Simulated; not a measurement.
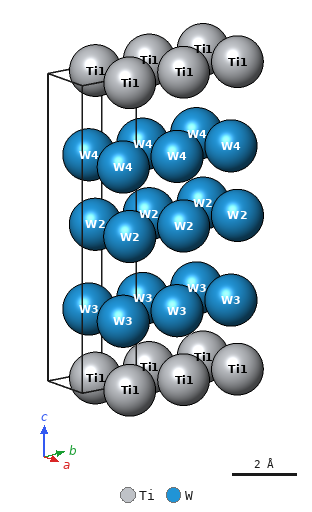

This is the input geometry for a relaxation of crystalline TiW₃ (a generated structure, set up in P-6m2). A spheres-only model of the cell of the calculation, repeated 2 × 3 × 1 with one cell outlined, seen slightly off an axis.

Computed with DFT PBE, scalar-relativistic, plane waves, PAW.

The input:
```yaml
crystal:
  lattice:
    - [2.7986617981, 0.0, 0.0]
    - [-1.3993308991, 2.4237122138, 0.0]
    - [0.0, 0.0, 9.7853980416]
  atoms:
    - { symbol: Ti, position: [0.3333333333, 0.6666666667, 0.0] }
    - { symbol: W, position: [0.3333333333, 0.6666666667, 0.5] }
    - { symbol: W, position: [0.6666666667, 0.3333333333, 0.2491343567] }
    - { symbol: W, position: [0.6666666667, 0.3333333333, 0.7508656433] }
basis:
  ecutwfc: 420
kpoints:
  mp_grid: { grid: [18, 18, 6] }
hamiltonian:
  xc: pbe
scf:
  occupations: { method: gaussian, width: 0.1 }
output:
  forces: true
  stress: true
  eigenvalues: true
  write_density: true
  write_potential: true
  elf: true
  volumetric_format: npy
relax:
  adjacent_minimum: "off"
  f_tol: 0.01
  max_steps: 80
  cell: { stress_tol: 0.05 }
```

Launched with:
```bash
dft run input.yaml --threads 1 --pin off --max-ram 2560MiB --backend cpu --events-out ev --progress --plain --runs-dir out
```

Question: What does the optimiser find from here?

Answer: After 4 accepted moves (6 points after the start) the energy has fallen by 1.3 meV per atom. The largest force component goes from 0.088 to under 0.0001 eV/Å. The pressure goes from −0.66 to 0.00 GPa. The line search rejected the trial step at point 1 of the run, counted from 0. The SCF was repeated once at an unchanged geometry on a basis and grid sized afresh for the cell, which shifted the energy by less than 0.05 meV per atom at most. The largest moves relative to the cell, 0.009 Å, are those of W3 and W4. W3 goes along +c. Ti stays in place. The drawn cell changes as follows: a = b 2.799 → 2.785 Å (−0.5 %), c 9.785 → 9.871 Å (+0.9 %); the volume changes by −0.1 %. Some distances before and after: Ti1–W3 2.925 → 2.946 Å, W2–W2 2.799 → 2.785 Å, Ti1–Ti1 2.799 → 2.785 Å, W2–W3 2.939 → 2.945 Å. The space group stays P-6m2 (No. 187). Cost: 3.2 min on 1 thread of Intel(R) Xeon(R) Processor @ 2.70GHz (shared host), peak memory 0.56 GiB.

History of the run:

```tsv
step	E − E(0), meV/atom	largest force component, eV/Å	pressure, GPa	volume, Å³/atom	note
0	0.00	0.0878	-0.66	16.594	
1	1.08	0.3060	1.85	16.472	rejected
2	-0.99	0.0138	-0.08	16.568	
3	-1.23	0.0097	-0.29	16.599	
4	-1.27	0.0054	0.10	16.568	
5	-1.27	0.0001	0.00	16.576	
6	-1.26	0.0000	0.00	16.576	same geometry, new basis
```

The structure at the end:

```
Ti W
1.0
     2.78498    0.00000    0.00000
    -1.39249    2.41186    0.00000
     0.00000    0.00000    9.87089
Ti W
1 3
Direct
  0.33333 0.66667 0.00000
  0.33333 0.66667 0.50000
  0.66667 0.33333 0.25009
  0.66667 0.33333 0.74991
```

The end point in the same view:

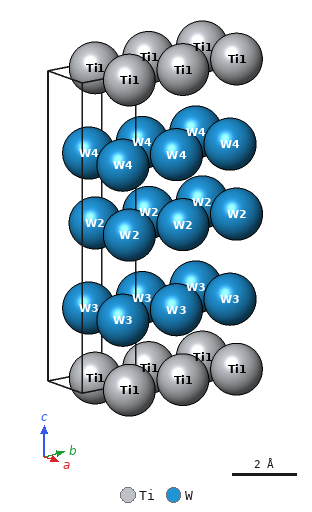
